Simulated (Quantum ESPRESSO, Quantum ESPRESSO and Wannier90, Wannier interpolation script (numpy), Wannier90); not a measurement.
# 2H RuBr2 monolayer: anomalous Hall and Nernst conductivities from Wannier functions

How large a transverse current does the Berry curvature of 2H RuBr2 monolayer drive, and how does it follow the filling?

Calculated with Quantum ESPRESSO and Wannier90; PBE with U = 1 eV on Ru, plane waves, spinors with spin–orbit coupling; Wannier interpolation.

## Step 1: The structure

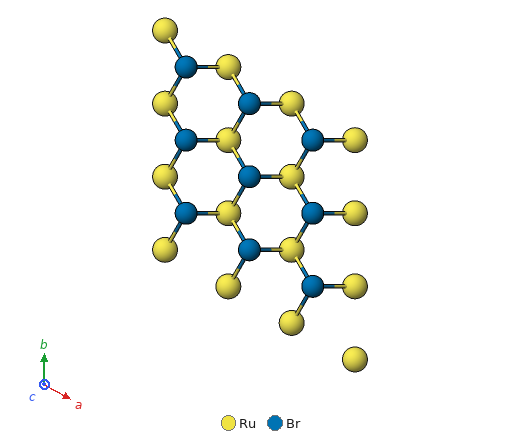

Start, viewed from above; ruthenium yellow, bromine blue. 3×3×1 cells are drawn. Bonds to atoms that aren't drawn are left out. Some periodic images of atoms are drawn too.

The cell holds 3 atoms: 1 Ru and 2 Br. Cell: a = 3.389 Å, b = 3.389 Å, c = 16.450 Å, α = 90.0°, β = 90.0°, γ = 120.0°. own sheet built from covalent radii, 13 A of vacuum; start for a relaxation. Vacuum lies along c.

 

## Step 2: Coarse relaxation

The built sheet is only a guess, so atoms and in-plane cell are relaxed first, cheaply: no spin–orbit coupling and a coarse mesh. The height of the cell is held.

relax.in

```
&control
  calculation = 'vc-relax', prefix = 'w', outdir = './tmp', pseudo_dir = './pseudo', forc_conv_thr = 2e-03, etot_conv_thr = 1e-5, nstep = 45
/
&system
  ibrav = 0, nat = 3, ntyp = 2
  ecutwfc = 76
  occupations = 'smearing', smearing = 'fd', degauss = 0.003675
  nspin = 2
  starting_magnetization(1) = 0.188
/
&electrons
  conv_thr = 1e-09, mixing_beta = 0.4, electron_maxstep = 100
/
&ions
/
&cell
  cell_dofree = '2Dxy', press_conv_thr = 2.0
/
CELL_PARAMETERS angstrom
 3.3888400000 0.0000000000 0.0000000000
 -1.6944200000 2.9348220000 0.0000000000
 0.0000000000 0.0000000000 16.4500000000
ATOMIC_SPECIES
 Ru 1.0 Ru.upf
 Br 1.0 Br.upf
ATOMIC_POSITIONS crystal
 Ru 0.0000000000 0.0000000000 0.5000000000
 Br 0.3333333300 0.6666666700 0.6047169100
 Br 0.3333333300 0.6666666700 0.3952830900
K_POINTS automatic
 6 6 1 0 0 0
HUBBARD ortho-atomic
 U Ru-4d 1.0
```

Run with:

```console
> OMP_NUM_THREADS=1 mpirun -n 4 pw.x -nk 4 -in relax.in > relax.out
```

What it wrote:

```text
[excerpt: banner, timings and solver notes left out]
Program PWSCF v.7.5 starts
     bravais-lattice index     =            0
     lattice parameter (alat)  =       6.4040  a.u.
     unit-cell volume          =    1104.0668 (a.u.)^3
     number of atoms/cell      =            3
     number of atomic types    =            2
     number of electrons       =        30.00
     number of Kohn-Sham states=           19
[...]
Called by h_psi:
                                        0.00s GPU  (    2130 calls)
     General routines
     Parallel routines
     Hubbard U routines
=------------------------------------------------------------------------------=
   JOB DONE.
=------------------------------------------------------------------------------=
=------------------------------------------------------------------------------=
   JOB DONE.
=------------------------------------------------------------------------------=
[key lines of the parts left out:]
!    total energy              =    -264.99069734 Ry
total magnetization       =     3.99 Bohr mag/cell
the Fermi energy is    -0.3002 ev
convergence has been achieved in  15 iterations
```

It took 3.6 min on 4 MPI ranks of Arm Neoverse V2, shared host.

Over 12 geometries the lattice constant goes from 3.389 to 3.623 Å and the thickness between the outer atoms from 3.45 to 3.50 Å; the total force ends at 9.0e-4 eV/Å.

## Step 3: Relaxation

A finer mesh and a tighter force limit carry the relaxation on; a new start also renews the basis for the changed cell.

relax.in

```
&control
  calculation = 'vc-relax', prefix = 'w', outdir = './tmp', pseudo_dir = './pseudo', forc_conv_thr = 4e-04, etot_conv_thr = 1e-5, nstep = 45
/
&system
  ibrav = 0, nat = 3, ntyp = 2
  ecutwfc = 76
  occupations = 'smearing', smearing = 'fd', degauss = 0.003675
  nspin = 2
  starting_magnetization(1) = 0.188
/
&electrons
  conv_thr = 1e-09, mixing_beta = 0.4, electron_maxstep = 100
/
&ions
/
&cell
  cell_dofree = '2Dxy', press_conv_thr = 0.5
/
CELL_PARAMETERS angstrom
 3.6232835139 0.0000000000 0.0000000000
 -1.8116417570 3.1378555682 0.0000000000
 0.0000000000 0.0000000000 16.4500000000
ATOMIC_SPECIES
 Ru 1.0 Ru.upf
 Br 1.0 Br.upf
ATOMIC_POSITIONS crystal
 Ru 0.0000000000 0.0000000000 0.5000000000
 Br 0.3333333333 0.6666666667 0.6064929718
 Br 0.3333333333 0.6666666667 0.3935070282
K_POINTS automatic
 7 7 1 0 0 0
HUBBARD ortho-atomic
 U Ru-4d 1.0
```

What it wrote:

```text
[excerpt: banner, timings and solver notes left out]
[banner, memory and clock lines left out]
     bravais-lattice index     =            0
     lattice parameter (alat)  =       6.8470  a.u.
     unit-cell volume          =    1262.1116 (a.u.)^3
     number of atoms/cell      =            3
     number of atomic types    =            2
     number of electrons       =        30.00
[...]
total   stress  (Ry/bohr**3)                   (kbar)     P=       -0.19
   0.00000056   0.00000000   0.00000000            0.08        0.00        0.00
   0.00000000   0.00000056  -0.00000000            0.00        0.08       -0.00
   0.00000000  -0.00000000  -0.00000498            0.00       -0.00       -0.73
     XML data file, charge density, pseudopotentials, collected wavefunctions
                                        0.00s GPU  (    1664 calls)
     Hubbard U routines
     Hubbard U routines
[key lines of the parts left out:]
!    total energy              =    -264.99117068 Ry
total magnetization       =     4.00 Bohr mag/cell
the Fermi energy is    -0.4014 ev
convergence has been achieved in  15 iterations
```

Run time: 3.4 min. Hardware: 4 MPI ranks.

Over 10 geometries the lattice constant goes from 3.623 to 3.657 Å and the thickness between the outer atoms from 3.50 to 3.48 Å; the total force ends at 0.0035 eV/Å.

## Step 4: Self-consistent run

Anomalous and spin Hall currents need spin–orbit coupling here, so the states are spinors from the start. The run fixes the density and the energy scale for the windows of the Wannier step. With the coupling on, the direction of the moments lowers the symmetry and decides which components may be finite.

Starting order: parallel moments, majority spin along (0.00, 0.00, 1.00).

scf.in

```
&control
  calculation = 'scf', prefix = 'w', outdir = './tmp', pseudo_dir = './pseudo'
/
&system
  ibrav = 0, nat = 3, ntyp = 2
  ecutwfc = 71
  occupations = 'smearing', smearing = 'mv', degauss = 0.009996
  nbnd = 39
  noncolin = .true., lspinorb = .true.
  starting_magnetization(1) = 0.188, angle1(1) = 0.0000, angle2(1) = 0.0000
/
&electrons
  conv_thr = 1e-09, mixing_beta = 0.1, mixing_mode = 'plain', electron_maxstep = 100
/
CELL_PARAMETERS angstrom
 3.65688516 0.00000000 0.00000000
 -1.82844258 3.16695545 0.00000000
 0.00000000 0.00000000 16.45000000
ATOMIC_SPECIES
 Ru 1.0 Ru.upf
 Br 1.0 Br.upf
ATOMIC_POSITIONS crystal
 Ru 0.00000000 0.00000000 0.50000000
 Br 0.33333333 0.66666667 0.60577661
 Br 0.33333333 0.66666667 0.39422339
K_POINTS automatic
 7 7 1 0 0 0
HUBBARD ortho-atomic
 U Ru-4d 1.0
```

Run with:

```console
> OMP_NUM_THREADS=1 mpirun -n 4 pw.x -nk 4 -in scf.in > scf.out
```

What it wrote:

```text
[excerpt: banner, timings and solver notes left out]
[banner, memory and clock lines left out]
     bravais-lattice index     =            0
     lattice parameter (alat)  =       6.9105  a.u.
     unit-cell volume          =    1285.6294 (a.u.)^3
     number of atoms/cell      =            3
     number of atomic types    =            2
     number of electrons       =        30.00
     number of Kohn-Sham states=           39
     kinetic-energy cutoff     =      71.0000  Ry
     charge density cutoff     =     284.0000  Ry
     scf convergence threshold =      1.0E-09
     mixing beta               =       0.1000
     number of iterations used =            8  plain     mixing
     Exchange-correlation= PBE
                           (   1   4   3   4   0   0   0)
     Noncollinear calculation with spin-orbit
     Hubbard projectors: ortho-atomic
     Hubbard parameters of DFT+U (Dudarev formulation) in eV:
     U(Ru-4d) =  1.0000
     Internal variables: lda_plus_u =T, lda_plus_u_kind = 0
     Internal variables: orbital_resolved =F, hub_pot_fix =F, apply_U = F
     celldm(1)=   6.910511  celldm(2)=   0.000000  celldm(3)=   0.000000
     celldm(4)=   0.000000  celldm(5)=   0.000000  celldm(6)=   0.000000
     crystal axes: (cart. coord. in units of alat)
               a(1) = (   1.000000   0.000000   0.000000 )
               a(2) = (  -0.500000   0.866025   0.000000 )
               a(3) = (   0.000000   0.000000   4.498364 )
     reciprocal axes: (cart. coord. in units 2 pi/alat)
               b(1) = (  1.000000  0.577350 -0.000000 )
               b(2) = (  0.000000  1.154701  0.000000 )
               b(3) = (  0.000000 -0.000000  0.222303 )
     PseudoPot. # 1 for Ru read from file:
     ./pseudo/Ru.upf
     Pseudo is Norm-conserving + core correction, Zval = 16.0
     Generated using ONCVPSP code by D. R. Hamann
     PseudoPot. # 2 for Br read from file:
     ./pseudo/Br.upf
     Pseudo is Norm-conserving + core correction, Zval =  7.0
     Generated using ONCVPSP code by D. R. Hamann
     atomic species   valence    mass     pseudopotential
     Ru               16.00     1.00000     Ru( 1.00)
     Br                7.00     1.00000     Br( 1.00)
     12 Sym. Ops. (no inversion) found
   Cartesian axes
     site n.     atom                  positions (alat units)
         1        Ru     tau(   1) = (   0.0000000   0.0000000   2.2491819  )
[... cut ...]
   -74.1691 -71.8484 -46.0821 -45.3011 -43.2530 -41.8893 -41.2092 -40.7794
   -15.8365 -15.5315 -15.4939 -15.1674  -5.6124  -5.0976  -5.0369  -4.7504
    -4.5811  -4.2386  -4.1221  -3.6120  -3.3909  -3.1541  -3.1064  -2.8428
    -2.7071  -1.7314  -1.6645  -1.6112  -1.1591  -0.7580   0.1656   0.3690
     0.7650   1.2035   3.7054   4.3004   5.2634   5.5027   5.5285
          k =-0.1429 0.4124 0.0000 ( 13001 PWs)   bands (ev):
   -74.1686 -71.8478 -46.0866 -45.3018 -43.2596 -41.8930 -41.2086 -40.7877
   -15.6057 -15.3853 -15.2534 -15.0023  -5.6741  -5.3824  -5.1795  -5.0294
    -4.6859  -4.5864  -4.3328  -3.8699  -3.5682  -3.5288  -3.4672  -3.1228
    -2.8580  -2.1208  -1.7927  -1.2830  -1.0894  -0.6495   0.2251   0.3079
     1.0665   1.4610   3.9755   4.7277   5.3399   5.7362   6.4816
          k =-0.1429 0.5774 0.0000 ( 12990 PWs)   bands (ev):
   -74.1685 -71.8476 -46.0886 -45.3021 -43.2624 -41.8946 -41.2083 -40.7914
   -15.4973 -15.3162 -15.1395 -14.9250  -5.8257  -5.6506  -5.3253  -5.1905
    -4.6636  -4.6590  -4.4367  -3.8012  -3.7867  -3.6220  -3.3865  -3.2573
    -2.9325  -2.2824  -1.8258  -1.0017  -0.8884  -0.7103   0.1342   0.4335
     1.3202   1.4650   3.6313   4.3159   5.1806   5.7366   6.9046
          k =-0.2857 0.4949 0.0000 ( 12933 PWs)   bands (ev):
   -74.1682 -71.8475 -46.0892 -45.3021 -43.2628 -41.8946 -41.2082 -40.7926
   -15.4748 -15.2984 -15.1123 -14.9060  -5.7748  -5.4324  -5.1583  -5.0133
    -4.5337  -4.4900  -4.4479  -4.4188  -3.9483  -3.8838  -3.8230  -3.5181
    -2.9538  -2.3250  -1.5956  -1.1328  -0.7891  -0.6684  -0.0838   0.5873
     1.1975   1.5409   4.0913   4.7583   5.0272   5.5972   6.9773
     the Fermi energy is    -0.2711 ev
     WARNING: integrated charge=    30.00449715, expected=    30.00000000
!    total energy              =    -264.98938310 Ry
     estimated scf accuracy    <          4.2E-10 Ry
     smearing contrib. (-TS)   =       0.00003477 Ry
     internal energy E=F+TS    =    -264.98941788 Ry
     The total energy is F=E-TS. E is the sum of the following terms:
     one-electron contribution =    -843.69226819 Ry
     hartree contribution      =     423.83745362 Ry
     xc contribution           =     -54.80538748 Ry
     ewald contribution        =     209.62975905 Ry
     Hubbard energy            =       0.04102512 Ry
     total magnetization       =     0.00    -0.00     3.95 Bohr mag/cell
     absolute magnetization    =     3.98 Bohr mag/cell
     convergence has been achieved in  22 iterations
     XML data file, charge density, pseudopotentials, collected wavefunctions
                                        0.00s GPU  (     266 calls)
     Hubbard U routines
Note: The following floating-point exceptions are signalling: IEEE_UNDERFLOW_FLAG
Note: The following floating-point exceptions are signalling: IEEE_UNDERFLOW_FLAG
Note: The following floating-point exceptions are signalling: IEEE_UNDERFLOW_FLAG
Note: The following floating-point exceptions are signalling: IEEE_UNDERFLOW_FLAG
Note: The following floating-point exceptions are signalling: IEEE_UNDERFLOW_FLAG
Note: The following floating-point exceptions are signalling: IEEE_UNDERFLOW_FLAG
Note: The following floating-point exceptions are signalling: IEEE_UNDERFLOW_FLAG
```

Wall time 1.9 min (4 MPI ranks).

Numbers from this step:

- Fermi energy: -0.2711 eV
- magnetization: 0, 0, 3.95 μB
- absolute magnetization: 3.98 μB

Spin moment in the sphere by atom:

```tsv
atom	x (μB)	y (μB)	z (μB)	size
Ru1	0.00	0.00	2.94	2.94
Br2	0.00	0.00	0.30	0.30
Br3	0.00	0.00	0.30	0.30
```

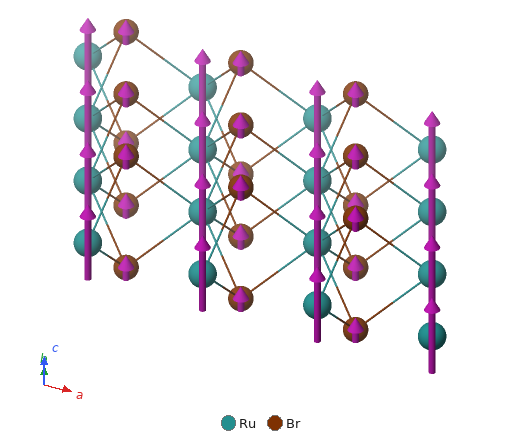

Spin moment in the sphere as arrows, the longest 2.94 μB. Each arrow also spans its atom, so small moments look longer than they are. Bonds to atoms that aren't drawn are left out. 3×3×1 cells are drawn. Some periodic images of atoms are drawn too.

The run ends ferromagnetic, in the typed pattern.

## Step 5: States along a path

A path that lies mostly off the mesh serves as the test of the interpolation.

bands.in

```
&control
  calculation = 'bands', prefix = 'w', outdir = './tmp', pseudo_dir = './pseudo', verbosity = 'low'
/
&system
  ibrav = 0, nat = 3, ntyp = 2
  ecutwfc = 71
  occupations = 'smearing', smearing = 'mv', degauss = 0.009996
  nbnd = 39
  noncolin = .true., lspinorb = .true.
  starting_magnetization(1) = 0.188, angle1(1) = 0.0000, angle2(1) = 0.0000
/
&electrons
  conv_thr = 1e-09, mixing_beta = 0.1, mixing_mode = 'plain', electron_maxstep = 100, diago_full_acc = .true.
/
CELL_PARAMETERS angstrom
 3.65688516 0.00000000 0.00000000
 -1.82844258 3.16695545 0.00000000
 0.00000000 0.00000000 16.45000000
ATOMIC_SPECIES
 Ru 1.0 Ru.upf
 Br 1.0 Br.upf
ATOMIC_POSITIONS crystal
 Ru 0.00000000 0.00000000 0.50000000
 Br 0.33333333 0.66666667 0.60577661
 Br 0.33333333 0.66666667 0.39422339
K_POINTS crystal_b
4
 0.00000000 0.00000000 0.00000000 10
 0.50000000 -0.00000000 0.00000000 10
 0.33333333 0.33333333 0.00000000 10
 0.00000000 0.00000000 0.00000000 10
HUBBARD ortho-atomic
 U Ru-4d 1.0
```

Run with:

```console
> OMP_NUM_THREADS=1 mpirun -n 4 pw.x -nk 4 -in bands.in > bands.out
```

What it wrote:

```text
[excerpt: banner, timings and solver notes left out]
[banner, memory and clock lines left out]
     bravais-lattice index     =            0
     lattice parameter (alat)  =       6.9105  a.u.
     unit-cell volume          =    1285.6294 (a.u.)^3
     number of atoms/cell      =            3
     number of atomic types    =            2
     number of electrons       =        30.00
     number of Kohn-Sham states=           39
     kinetic-energy cutoff     =      71.0000  Ry
     charge density cutoff     =     284.0000  Ry
     Exchange-correlation= PBE
[...]
0.00s GPU  (     566 calls)
     Hubbard U routines
Note: The following floating-point exceptions are signalling: IEEE_UNDERFLOW_FLAG
Note: The following floating-point exceptions are signalling: IEEE_UNDERFLOW_FLAG
Note: The following floating-point exceptions are signalling: IEEE_UNDERFLOW_FLAG
Note: The following floating-point exceptions are signalling: IEEE_UNDERFLOW_FLAG
Note: The following floating-point exceptions are signalling: IEEE_UNDERFLOW_FLAG
Note: The following floating-point exceptions are signalling: IEEE_UNDERFLOW_FLAG
Note: The following floating-point exceptions are signalling: IEEE_UNDERFLOW_FLAG
```

Run time: 2.1 min. Hardware: 4 MPI ranks.

## Step 6: Non-self-consistent run

This interface needs every point of a uniform mesh, without symmetry, and many empty states for the outer window.

nscf.in

```
&control
  calculation = 'nscf', prefix = 'w', outdir = './tmp', pseudo_dir = './pseudo', verbosity = 'low'
/
&system
  ibrav = 0, nat = 3, ntyp = 2
  ecutwfc = 71
  occupations = 'smearing', smearing = 'mv', degauss = 0.009996
  nbnd = 102
  noncolin = .true., lspinorb = .true.
  starting_magnetization(1) = 0.188, angle1(1) = 0.0000, angle2(1) = 0.0000
  nosym = .true., noinv = .true.
/
&electrons
  conv_thr = 1e-09, mixing_beta = 0.1, mixing_mode = 'plain', electron_maxstep = 100, diago_full_acc = .true.
/
CELL_PARAMETERS angstrom
 3.65688516 0.00000000 0.00000000
 -1.82844258 3.16695545 0.00000000
 0.00000000 0.00000000 16.45000000
ATOMIC_SPECIES
 Ru 1.0 Ru.upf
 Br 1.0 Br.upf
ATOMIC_POSITIONS crystal
 Ru 0.00000000 0.00000000 0.50000000
 Br 0.33333333 0.66666667 0.60577661
 Br 0.33333333 0.66666667 0.39422339
K_POINTS crystal
16
 0.0000000000 0.0000000000 0.0000000000 0.06250000
 0.0000000000 0.2500000000 0.0000000000 0.06250000
 0.0000000000 0.5000000000 0.0000000000 0.06250000
 ... (the rest of the uniform mesh)
HUBBARD ortho-atomic
 U Ru-4d 1.0
```

Run with:

```console
> OMP_NUM_THREADS=1 mpirun -n 4 pw.x -nk 4 -in nscf.in > nscf.out
```

What it wrote:

```text
[excerpt: banner, timings and solver notes left out]
[banner, memory and clock lines left out]
     bravais-lattice index     =            0
     lattice parameter (alat)  =       6.9105  a.u.
     unit-cell volume          =    1285.6294 (a.u.)^3
     number of atoms/cell      =            3
     number of atomic types    =            2
     number of electrons       =        30.00
     number of Kohn-Sham states=          102
     kinetic-energy cutoff     =      71.0000  Ry
     charge density cutoff     =     284.0000  Ry
[...]
Hubbard U routines
Note: The following floating-point exceptions are signalling: IEEE_UNDERFLOW_FLAG
Note: The following floating-point exceptions are signalling: IEEE_UNDERFLOW_FLAG
Note: The following floating-point exceptions are signalling: IEEE_UNDERFLOW_FLAG
Note: The following floating-point exceptions are signalling: IEEE_UNDERFLOW_FLAG
Note: The following floating-point exceptions are signalling: IEEE_UNDERFLOW_FLAG
Note: The following floating-point exceptions are signalling: IEEE_UNDERFLOW_FLAG
Note: The following floating-point exceptions are signalling: IEEE_UNDERFLOW_FLAG
[key lines of the parts left out:]
the Fermi energy is    -0.2057 ev
```

It took 4.2 min on 4 MPI ranks; 17 min of CPU time.

## Step 7: Overlaps, projections and spin matrices

Overlaps between neighbouring points give spreads and the position operator; the spin matrices serve the spin current.

pw2wan.in

```
&inputpp
  outdir = './tmp', prefix = 'w', seedname = 'w'
  write_mmn = .true., write_amn = .true., write_spn = .true., spn_formatted = .true.
/
```

Run with:

```console
> OMP_NUM_THREADS=1 mpirun -n 4 pw2wannier90.x -in pw2wan.in > pw2wannier90.out
```

What it wrote:

```text
[excerpt: banner, timings and solver notes left out]
[banner, memory and clock lines left out]
     Reading nscf_save data
     ./tmp/w.save/
     IMPORTANT: XC functional enforced from input :
     Exchange-correlation= PBE
                           (   1   4   3   4   0   0   0)
     Any further DFT definition will be discarded
     Please, verify this is what you really want
     Reading collected, re-writing distributed wavefunctions
      Spin CASE ( non-collinear )
  Wannier mode is: standalone
  -----------------
  *** Reading nnkp
  -----------------
[...]
0.000000    0.000000    2.249182  2  1  1    1.000000
[... cut ...]
  *** Compute  A projections
  Number of local k points =       16
  AMN calculated
  ---------------
  *** Compute  M
  ---------------
  Number of local k points =       16
  MMN calculated
  ------------------
  *** Compute  Spin
  ------------------
  Number of local k points =       16
  SPIN calculated
  *** Orbital terms are not computed
  *** SHC terms are not computed
  ----------------
  *** Write bands
  ----------------
  *** Plot info is not printed
  *** Parity info is not printed
  ------------
  *** Stop pp
  ------------
     Internal routines:
     Internal routines:
```

It took 31 s on 4 MPI ranks; 2.1 min of CPU time.

[end of part 1 of 3]

[Logs and program files are shortened in this print: banners, set-up blocks, solver, clock and traceback lines can be left out without a mark of their own.]

[Logs are printed without paths, hosts, clocks, repeated set-up lines and the standing remarks that a program may print on its own settings, such as how far it seeks lower states.]

[Hosts, paths, dates, database ids (printed as entryN), source tags and the programs' standing remarks are cut or masked in the printed files.]

[Where a cell is said to come from a database of computed structures, the database is the Materials Project.]

[Lattice constants of own cells that a recipe calls measured were typed without a cited source.]
